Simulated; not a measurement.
**BiP: what a guessed cell relaxes into**

The task: take a trial cell of BiP to zero force and stress.

Program: an electronic-structure code. Level of theory: DFT PBE, scalar-relativistic, plane waves, PAW. These are calculated values, not measurements.

**1. The structure to begin with**

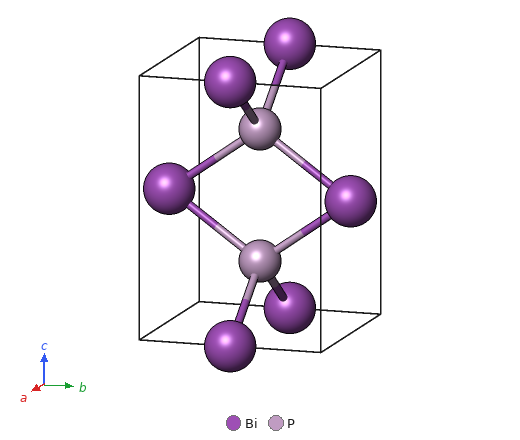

The starting structure, seen slightly off an axis (bismuth purple, phosphorus pink). Atoms on the faces are drawn again on the opposite ones.

As a file:

```
Bi P
1.0
     4.41398    0.00000    0.00000
     0.00000    4.41398    0.00000
     0.00000    0.00000    6.24231
Bi P
2 2
Direct
  0.00000 0.50000 0.00000
  0.50000 0.00000 0.50000
  0.50000 0.50000 0.25000
  0.50000 0.50000 0.75000
```

A structure generator made this guess: ordered vacancies on the anion sites of fluorite (P4_2/mmc, No. 131). The dimensions are guesses.

**2. Probe: one point on a coarse mesh**

The input, input.yaml:

```yaml
crystal:
  lattice:
    - [4.41398052, 0.0, 0.0]
    - [0.0, 4.41398052, 0.0]
    - [0.0, 0.0, 6.24231111]
  atoms:
    - { symbol: Bi, position: [0.0, 0.5, 0.0] }
    - { symbol: Bi, position: [0.5, 0.0, 0.5] }
    - { symbol: P, position: [0.5, 0.5, 0.25] }
    - { symbol: P, position: [0.5, 0.5, 0.75] }
basis:
  ecutwfc: 420
kpoints:
  mp_grid: { grid: [4, 4, 4] }
hamiltonian:
  xc: pbe
scf:
  occupations: { method: gaussian, width: 0.1 }
  lower_state_search: "off"
output:
  forces: true
  stress: true
  eigenvalues: true
```

Command:

```bash
$ dft run input.yaml --threads 1 --pin off --max-ram 2048MiB --backend cpu --events-out ev --progress --plain --runs-dir out
```

What it wrote, shortened:

```text
[...]
SCF converged after 6 iterations
Free energy (F): -26301.906778 eV
[...]
E sigma→0 (E₀):  -26301.901384 eV
Entropy (-TS):   -0.010789 eV (-2.697 meV/atom)
Fermi energy:    7.435177 eV
[...]
--- Forces (eV/Å), atoms counted from 1 ---
  atom   1  Bi     0.00000000     0.00000000     0.00000000
  atom   2  Bi     0.00000000     0.00000000     0.00000000
  atom   3  P      0.00000000     0.00000000     0.00000000
  atom   4  P      0.00000000     0.00000000     0.00000000
[...]
--- Stress (GPa, compression-positive) ---
        3.149989       0.000000       0.000000
        0.000000       3.149989       0.000000
        0.000000       0.000000       8.092859
  P = ⅓ Tr σ = 4.7976 GPa (47.976 kbar)
--- Band table (eV; the first three rows and the last of 18) ---
  k-point 0: bands = ["-15.5071", "-15.5071", "-15.4959", "-15.4859", "-15.4357", "-15.4335", "-15.4211", "-15.4195", "-15.4195", "-15.4128", "-6.2361", "-3.6639", "-2.5595", "1.3381", "3.1952", "3.1952", "5.3594", "6.6018", "6.6018", "6.6161", "7.7905", "7.7905", "8.3910", "10.0727"]
[...]
```

Wall time 3.7 s (1 thread of AMD EPYC 7B13 (Zen 3), shared host); peak memory 0.42 GiB.

From the probe: pressure 4.8 GPa, largest force 0.00 eV/Å, gap on this mesh none (metal). A cheap, loose relaxation comes first.

**3. Coarse relaxation**

Changes to input.yaml since step 2:

```diff
@@ -23 +23,6 @@
   eigenvalues: true
+relax:
+  adjacent_minimum: "off"
+  f_tol: 0.04
+  max_steps: 70
+  cell: { stress_tol: 0.4 }
```

Command:

```bash
$ dft run input.yaml --threads 1 --pin off --max-ram 2048MiB --backend cpu --events-out ev --progress --plain --runs-dir out
```

What it wrote:

```text
Warning: RAYON_NUM_THREADS=1 ignored (pool sized by the plan → 1); use --threads N
Engine: dft, x86_64-unknown-linux-gnu
Pseudopotentials: kind: paw
Pseudopotential: Bi, paw, valence charge 15, recommended cutoff 420 eV (normal), Bi.paw
Pseudopotential: P, paw, valence charge 5, recommended cutoff 420 eV (normal), P.paw
Functional definition: PBE
  parameter kappa = 0.804
  parameter beta = 0.06672455060314922
  exchange = pbe_x(kappa = kappa, mu = beta*pi^2/3)
  correlation = pbe_c(beta = beta)
Crystal: 4 atoms, lattice volume = 121.620 Å³
Basis set: ecut = 420 eV, 2405 PW (Γ), exchange–correlation on 60×60×90 points (8 copies of the dense FFT grid, shifted against one another)
Bands: 24, of which v1, the nominal top of the filled ones, is band 20 counted from 1 (19 counted from 0)
Symmetry: 16 space group operations
Space group: P42/mmc (ITA 131), of the structure as read, at distance tolerance 5.0e-5 Å
k-points: 18 of 64
Non-local potential: Bi, projectors of the file, l = 0: 2, l = 1: 2, l = 2: 2, l = 3: 2
Non-local potential: P, projectors of the file, l = 0: 2, l = 1: 2, l = 2: 2
PAW form: soft (Blöchl's): semilocal exchange-correlation on the pseudo side does not see the compensation charge
PAW one-centre angular grid: Bi, 590 points (default); XC on 64 Gauss nodes
PAW one-centre angular grid: P, 110 points (default); XC on 64 Gauss nodes
Initial density: superposition of atomic densities (neutral atoms: chi_scale 0, normalization atom), corrected by the library's trained network
Initial wavefunctions: pseudopotential atomic-orbital guess
Functional: x = pbe(κ = 0.804, μ = 0.2195149727645171), c = pbe(β = 0.06672455060314922)
SCF iter   1: F=—  HF=-26301.913739 eV  |F-HF|=—  |Δ(HF+E_count)|=         —  Δρ=3.61e-3  dr2=3.73e-2  ethr=1.77e-3  ⟨swp⟩=6.9  Hψ=2172  notcnv=0
preconditioner: auto → LDOS  [insulator: Δε(μ)=0.195 eV  Ē_g=7.598 eV  σ=0.100 eV  W_gap=0.75  n_scr=28 (ndim 8)  ℏωp=15.1 eV  f_vac=0.022  D(μ)=2.29/eV (n_scr^D=14)  ε∞_Penn≈4.9  β→1.0]
SCF iter   2: F=—  HF=-26301.906982 eV  |F-HF|=—  |Δ(HF+E_count)|=   6.76e-3  Δρ=1.04e-3  dr2=1.78e-3  ethr=9.33e-5  ⟨swp⟩=2.3  Hψ=810  notcnv=0
SCF iter   3: F=—  HF=-26301.906834 eV  |F-HF|=—  |Δ(HF+E_count)|=   1.48e-4  Δρ=2.78e-4  dr2=1.14e-4  ethr=4.45e-6  ⟨swp⟩=2.2  Hψ=835  notcnv=0
SCF iter   4: F=—  HF=-26301.906813 eV  |F-HF|=—  |Δ(HF+E_count)|=   2.08e-5  Δρ=6.55e-5  dr2=6.69e-6  ethr=2.84e-7  ⟨swp⟩=2.1  Hψ=798  notcnv=0
SCF iter   5: F=—  HF=-26301.906778 eV  |F-HF|=—  |Δ(HF+E_count)|=   3.44e-5  Δρ=1.07e-5  dr2=1.75e-7  ethr=1.67e-8  ⟨swp⟩=2.0  Hψ=757  notcnv=0
SCF iter   6: F=-26301.906778 eV  HF=-26301.906778 eV  |F-HF|=1.79e-9  |Δ(HF+E_count)|=   8.88e-8  Δρ=1.43e-6  dr2=2.40e-9  ethr=2.50e-10  ⟨swp⟩=8.1  Hψ=2259  notcnv=0
SCF 1 converged in 6 iterations: F = -26301.906778 eV  dr2 = 2.40e-9
relax step   1: F+E_penalty+E_count = -26301.90677837 eV  Δ(F+E_penalty+E_count) = +0.000e0 eV  max|allowed force component| = 7.633e-17 eV/Å  Δτ_max = 0.0000 Å  P = +4.798 GPa  Ω = 121.620 Å³  (6 SCF iters, dr2 threshold 1.00e-7 eV, accepted)
Crystal: 4 atoms, lattice volume = 131.108 Å³
Basis set: ecut = 420 eV, 2573 PW (Γ), exchange–correlation on 60×60×90 points (8 copies of the dense FFT grid, shifted against one another)
Initial density: handed on by an earlier stage of this run
Initial wavefunctions: those handed on with the density
iter 1 solved again at ethr=2.68e-5 eV; its pass at ethr=3.10e-3 eV (dr2=1.07e-2 eV) is discarded
SCF iter   1: F=—  HF=-26302.136752 eV  |F-HF|=—  |Δ(HF+E_count)|=         —  Δρ=2.09e-3  dr2=1.10e-2  ethr=2.68e-5  ⟨swp⟩=2.2  Hψ=3210  notcnv=0
preconditioner: auto → LDOS  [metal: Δε(μ)=0.050 eV  Ē_g=7.292 eV  σ=0.100 eV  W_gap=0.27  n_scr=28 (ndim 8)  ℏωp=14.5 eV  f_vac=0.035  D(μ)=2.33/eV (n_scr^D=14)  β→1.0]
SCF iter   2: F=—  HF=-26302.135351 eV  |F-HF|=—  |Δ(HF+E_count)|=   1.40e-3  Δρ=5.18e-4  dr2=4.78e-4  ethr=2.68e-5  ⟨swp⟩=2.0  Hψ=598  notcnv=0
SCF iter   3: F=—  HF=-26302.135419 eV  |F-HF|=—  |Δ(HF+E_count)|=   6.74e-5  Δρ=1.61e-4  dr2=5.20e-5  ethr=1.19e-6  ⟨swp⟩=2.5  Hψ=783  notcnv=0
SCF iter   4: F=—  HF=-26302.135415 eV  |F-HF|=—  |Δ(HF+E_count)|=   3.92e-6  Δρ=9.85e-5  dr2=1.35e-5  ethr=1.30e-7  ⟨swp⟩=2.1  Hψ=798  notcnv=0
SCF iter   5: F=-26302.135412 eV  HF=-26302.135412 eV  |F-HF|=5.03e-8  |Δ(HF+E_count)|=   3.29e-6  Δρ=1.57e-5  dr2=3.00e-7  ethr=1.00e-9  ⟨swp⟩=6.6  Hψ=2415  notcnv=0
the search or the solves at the SCF's close seem to have found levels that the self-consistency loop had missed (the run counts 1). By its estimate they hold under 1e-12 electrons; where the run keeps them, the occupations were computed again with them
SCF 2 converged in 5 iterations: F = -26302.135412 eV  dr2 = 3.00e-7
relax step   2: F+E_penalty+E_count = -26302.13541153 eV  Δ(F+E_penalty+E_count) = -2.286e-1 eV  max|allowed force component| = 2.776e-17 eV/Å  Δτ_max = 0.0000 Å  P = +0.380 GPa  Ω = 131.108 Å³  energy of the carried Pulay correction = -1.477e-3 eV  (5 SCF iters, dr2 threshold 4.00e-7 eV, accepted)
Crystal: 4 atoms, lattice volume = 132.140 Å³
Basis set: ecut = 420 eV, 2615 PW (Γ), exchange–correlation on 60×60×90 points (8 copies of the dense FFT grid, shifted against one another)
iter 1 solved again at ethr=5.96e-6 eV; its pass at ethr=3.10e-3 eV (dr2=2.38e-3 eV) is discarded
SCF iter   1: F=—  HF=-26302.282449 eV  |F-HF|=—  |Δ(HF+E_count)|=         —  Δρ=1.57e-3  dr2=2.34e-3  ethr=5.96e-6  ⟨swp⟩=2.7  Hψ=3205  notcnv=0
preconditioner: auto → LDOS  [metal: Δε(μ)=0.041 eV  Ē_g=7.283 eV  σ=0.100 eV  W_gap=0.22  n_scr=28 (ndim 8)  ℏωp=14.4 eV  f_vac=0.025  D(μ)=2.28/eV (n_scr^D=14)  β→1.0]
SCF iter   2: F=—  HF=-26302.282955 eV  |F-HF|=—  |Δ(HF+E_count)|=   5.06e-4  Δρ=2.97e-4  dr2=1.56e-4  ethr=5.86e-6  ⟨swp⟩=2.0  Hψ=621  notcnv=0
SCF iter   3: F=—  HF=-26302.282934 eV  |F-HF|=—  |Δ(HF+E_count)|=   2.14e-5  Δρ=1.23e-4  dr2=2.56e-5  ethr=3.89e-7  ⟨swp⟩=2.0  Hψ=799  notcnv=0
SCF iter   4: F=—  HF=-26302.282929 eV  |F-HF|=—  |Δ(HF+E_count)|=   5.24e-6  Δρ=4.63e-5  dr2=2.70e-6  ethr=6.40e-8  ⟨swp⟩=2.0  Hψ=782  notcnv=0
SCF iter   5: F=-26302.282928 eV  HF=-26302.282928 eV  |F-HF|=1.35e-7  |Δ(HF+E_count)|=   4.46e-7  Δρ=1.18e-5  dr2=2.21e-7  ethr=1.00e-9  ⟨swp⟩=7.8  Hψ=2193  notcnv=0
SCF 3 converged in 5 iterations: F = -26302.282928 eV  dr2 = 2.21e-7
relax step   3: F+E_penalty+E_count = -26302.28292807 eV  Δ(F+E_penalty+E_count) = -1.475e-1 eV  max|allowed force component| = 4.163e-17 eV/Å  Δτ_max = 0.0000 Å  P = -0.748 GPa  Ω = 132.140 Å³  energy of the carried Pulay correction = -1.620e-3 eV  (5 SCF iters, dr2 threshold 4.00e-7 eV, accepted)
[... 11 lines left out ...]
relax step   4: F+E_penalty+E_count = -26302.43344840 eV  Δ(F+E_penalty+E_count) = -1.505e-1 eV  max|allowed force component| = 8.327e-17 eV/Å  Δτ_max = 0.0000 Å  P = -0.705 GPa  Ω = 128.473 Å³  energy of the carried Pulay correction = -1.048e-3 eV  (6 SCF iters, dr2 threshold 4.00e-7 eV, accepted)
[... 11 lines left out ...]
relax step   5: F+E_penalty+E_count = -26302.51700708 eV  Δ(F+E_penalty+E_count) = -8.356e-2 eV  max|allowed force component| = 8.327e-17 eV/Å  Δτ_max = 0.0000 Å  P = -0.169 GPa  Ω = 123.094 Å³  energy of the carried Pulay correction = -1.857e-4 eV  (6 SCF iters, dr2 threshold 4.00e-7 eV, accepted)
[... 11 lines left out ...]
relax step   6: F+E_penalty+E_count = -26302.54239768 eV  Δ(F+E_penalty+E_count) = -2.539e-2 eV  max|allowed force component| = 3.333e-29 eV/Å  Δτ_max = 0.0000 Å  P = +0.159 GPa  Ω = 123.094 Å³  stress off target by 8.15e-1 GPa  SCF on the basis re-selected at this cell (its energy is not comparable with the rows above)  (6 SCF iters)
[... 11 lines left out ...]
relax step   7: F+E_penalty+E_count = -26302.54813858 eV  Δ(F+E_penalty+E_count) = -5.741e-3 eV  max|allowed force component| = 3.136e-29 eV/Å  Δτ_max = 0.0000 Å  P = +0.207 GPa  Ω = 122.070 Å³  energy of the carried Pulay correction = +1.442e-4 eV  (5 SCF iters, dr2 threshold 4.00e-7 eV, accepted)
Basis set: ecut = 420 eV, 2393 PW (Γ), exchange–correlation on 54×54×108 points (8 copies of the dense FFT grid, shifted against one another)
iter 1 solved again at ethr=1.93e-7 eV; its pass at ethr=3.10e-3 eV (dr2=7.74e-5 eV) is discarded
SCF iter   1: F=—  HF=-26302.547926 eV  |F-HF|=—  |Δ(HF+E_count)|=         —  Δρ=5.55e-5  dr2=3.18e-7  ethr=1.93e-7  ⟨swp⟩=4.3  Hψ=3631  notcnv=0
preconditioner: auto → Kerker (q_TF=auto, 2.265 Å⁻¹)  [metal: Δε(μ)=0.053 eV  Ē_g=7.484 eV  σ=0.100 eV  W_gap=0.29  n_scr=20 (ndim 8)  ℏωp=15.0 eV  f_vac=0.004  D(μ)=2.18/eV (n_scr^D=16)]
SCF iter   2: F=—  HF=-26302.547962 eV  |F-HF|=—  |Δ(HF+E_count)|=   3.52e-5  Δρ=2.86e-5  dr2=1.45e-7  ethr=7.95e-10  ⟨swp⟩=2.6  Hψ=811  notcnv=0
SCF iter   3: F=—  HF=-26302.547982 eV  |F-HF|=—  |Δ(HF+E_count)|=   2.01e-5  Δρ=3.33e-6  dr2=2.71e-8  ethr=3.63e-10  ⟨swp⟩=2.1  Hψ=536  notcnv=0
SCF iter   4: F=—  HF=-26302.547982 eV  |F-HF|=—  |Δ(HF+E_count)|=   1.99e-8  Δρ=1.91e-6  dr2=4.38e-9  ethr=6.77e-11  ⟨swp⟩=2.1  Hψ=568  notcnv=0
SCF iter   5: F=-26302.547982 eV  HF=-26302.547982 eV  |F-HF|=2.95e-10  |Δ(HF+E_count)|=   5.77e-8  Δρ=2.93e-7  dr2=9.33e-11  ethr=6.40e-12  ⟨swp⟩=6.7  Hψ=1894  notcnv=0
SCF 8 converged in 5 iterations: F = -26302.547982 eV  dr2 = 9.33e-11
relax step   8: F+E_penalty+E_count = -26302.54798168 eV  Δ(F+E_penalty+E_count) = +1.569e-4 eV  max|allowed force component| = 2.998e-29 eV/Å  Δτ_max = 0.0000 Å  P = +0.209 GPa  Ω = 122.070 Å³  stress off target by 2.95e-1 GPa  SCF on the basis re-selected at this cell (its energy is not comparable with the rows above)  (5 SCF iters)
basis re-selected at this cell: Δ(F+E_penalty+E_count) = +1.569e-4 eV, ΔP = +0.002 GPa vs the last step (what re-selecting the basis moved, of the pressure what is left beyond the Pulay correction that the steps carried, after the strain that the cell walked since its last selection, with what the two solves' SCF thresholds leave and, on support functions, any second-order correction that the steps lacked; it is no measure of the basis error at this ecutwfc). The dense FFT grid was sized anew with the basis: this SCF ran on 27×27×54 points, the steps before it on 30×30×50, so part of this shift can come from that change (see relax.cell in the input reference). This SCF's stress stands 2.95e-1 GPa from its target on what of the cell is left free (relax.cell.stress_tol is 4.00e-1 GPa) and its largest allowed force component is 3.00e-29 eV/Å (relax.f_tol is 4.00e-2 eV/Å): within both
SCF converged after 5 iterations
Free energy (F): -26302.547982 eV
Harris-Foulkes:  -26302.547982 eV  (|F-HF|=2.95e-10)
Internal energy: -26302.537083 eV  (E = F + TS)
E sigma→0 (E₀):  -26302.542532 eV
Entropy (-TS):   -0.010898 eV (-2.725 meV/atom)
Fermi energy:    7.022556 eV
--- Per-component energies (eV) ---
  E_band       = -277.628472
  E_kinetic    = 738.992263
  E_local      = -3612.015036  (includes V_loc(G=0)·N_el)
  E_nonlocal   = 1190.511253
  E_hartree    = 1199.542548
  E_xc         = -421.804531
  E_vxc        = -405.067310  (∫ρ·V_xc dr)
  E_paw        = -22466.320660  (= ΣΔE_a)
  E_vpaw       = -589.133877  (= ΣTr[D̂ρ^β])
  E_aug_tail   = -0.000853  (compensation charges beyond the density's cutoff)
  E_ewald      = -2931.442067
  E_smearing   = -0.010898  (= −TS)
  E_closure    = -0.000000  (closes the sum)
  Σ components = -26302.547982   (vs F -26302.547982, Δ=0.00e0)
--- Forces (eV/Å), atoms counted from 1 ---
  atom   1  Bi     0.00000000     0.00000000     0.00000000
  atom   2  Bi     0.00000000     0.00000000     0.00000000
  atom   3  P      0.00000000     0.00000000     0.00000000
  atom   4  P      0.00000000     0.00000000     0.00000000
  max |Σ_I F_I| component: 5.68e-29 eV/Å
--- Stress (GPa, compression-positive) ---
        0.165268       0.000000       0.000000
        0.000000       0.165268       0.000000
        0.000000       0.000000       0.295236
  P = ⅓ Tr σ = 0.2086 GPa (2.086 kbar)
--- Band table (eV; the first three rows and the last of 18) ---
  k-point 0: bands = ["-15.6686", "-15.6628", "-15.6598", "-15.6598", "-15.6374", "-15.6340", "-15.6100", "-15.6100", "-15.6045", "-15.6028", "-5.9685", "-4.1352", "-3.1104", "1.2554", "4.4900", "4.6075", "4.6075", "6.8155", "6.8155", "7.1141", "8.1392", "8.1392", "8.9215", "10.2662"]
  k-point 1: bands = ["-15.6677", "-15.6636", "-15.6596", "-15.6596", "-15.6369", "-15.6346", "-15.6102", "-15.6102", "-15.6042", "-15.6031", "-5.8260", "-4.7313", "-2.2719", "0.4914", "4.7214", "4.7214", "5.1181", "6.2894", "6.2894", "6.8422", "8.9092", "8.9092", "8.9947", "9.8872"]
  k-point 2: bands = ["-15.6656", "-15.6656", "-15.6593", "-15.6593", "-15.6358", "-15.6358", "-15.6104", "-15.6104", "-15.6036", "-15.6036", "-5.4036", "-5.4036", "-0.9082", "-0.9082", "4.8857", "4.8857", "5.8754", "5.8754", "6.1095", "6.1095", "9.3285", "9.3285", "9.8548", "9.8548"]
  k-point 17: bands = ["-15.6846", "-15.6846", "-15.6229", "-15.6229", "-15.6180", "-15.6180", "-15.6177", "-15.6177", "-15.6033", "-15.6033", "-3.2732", "-3.2732", "-2.5395", "-2.5395", "3.3010", "3.3010", "3.9904", "3.9904", "5.4892", "5.4892", "6.9907", "6.9907", "9.9335", "9.9335"]
--- Relaxed structure (6 steps of the walk, 6 accepted, 2 SCFs on fresh bases) ---
  F+E_penalty+E_count = -26302.54798168 eV   max|allowed force component| = 2.998e-29 eV/Å   (the final SCF, on the basis selected at the relaxed cell)
  cell:  # Å, volume = 122.0696 Å³
    - [4.0165133507947886, -2.7452936306889907e-33, 0.0]
    - [-2.7452936306889907e-33, 4.0165133507947886, 0.0]
    - [0.0, 0.0, 7.566741797652769]
  atoms:
    - { symbol: Bi, position: [1.5509989380716658e-35, 0.5, 3.085283495886567e-34] }
    - { symbol: Bi, position: [0.5, 3.136085764892153e-35, 0.49999999999999994] }
    - { symbol: P, position: [0.5, 0.5, 0.24999999999999997] }
    - { symbol: P, position: [0.5, 0.5, 0.75] }
```

Run time: 20 s. Hardware: 1 thread of AMD EPYC 7B13 (Zen 3), shared host; peak memory 0.44 GiB.

Step by step:

| step | energy from step 1 (eV/cell) | largest force component (eV/Å) | pressure (GPa) | volume (Å³) |
| --- | --- | --- | --- | --- |
| 1 | 0.0000 | 0.0000 | 4.80 | 121.62 |
| 2 | -0.2286 | 0.0000 | 0.38 | 131.11 |
| 3 | -0.3762 | 0.0000 | -0.75 | 132.14 |
| 4 | -0.5267 | 0.0000 | -0.71 | 128.47 |
| 5 | -0.6102 | 0.0000 | -0.17 | 123.09 |
| 6 | -0.6356 | 0.0000 | 0.16 | 123.09 |
| 7 | -0.6414 | 0.0000 | 0.21 | 122.07 |
| 8 | -0.6412 | 0.0000 | 0.21 | 122.07 |

Step 1 is the start. Steps 6, 8 each repeat the geometry before them on a plane-wave basis chosen anew, so the energy can jump there without any move.

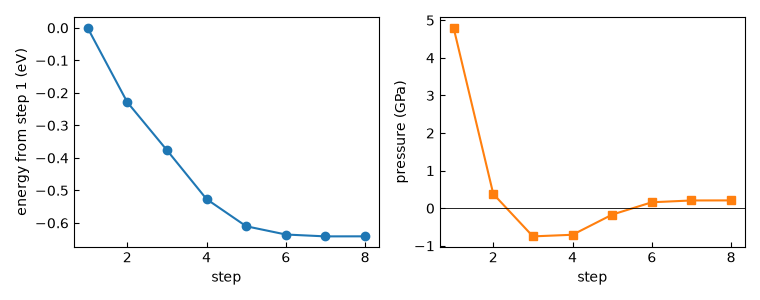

Energy and pressure along the relaxation.

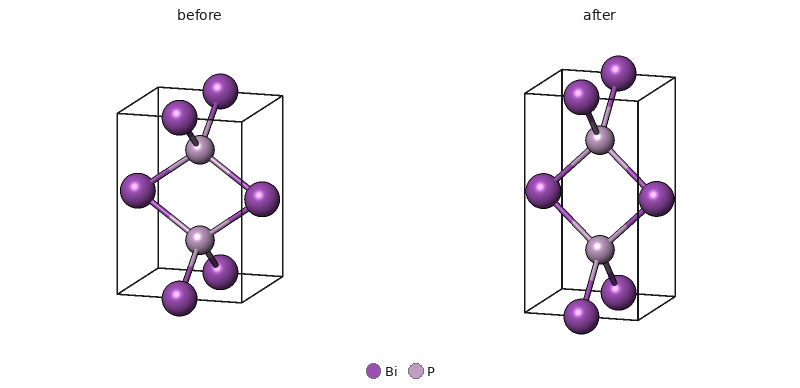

Before and after, at one scale.

|  | before | after | change |
| --- | --- | --- | --- |
| a (Å) | 4.414 | 4.017 | -9.0 % |
| b (Å) | 4.414 | 4.017 | -9.0 % |
| c (Å) | 6.242 | 7.567 | +21.2 % |
| volume (Å³/atom) | 30.41 | 30.52 | +0.4 % |
| shortest distance (Å) | 2.703 | 2.759 | +2.1 % |
| space group (0.01 Å) | P4_2/mmc | P4_2/mmc | same |

Forces and stress were held to the start's 16 operations: a distortion of lower symmetry was not tested.

[end of part 1 of 2]
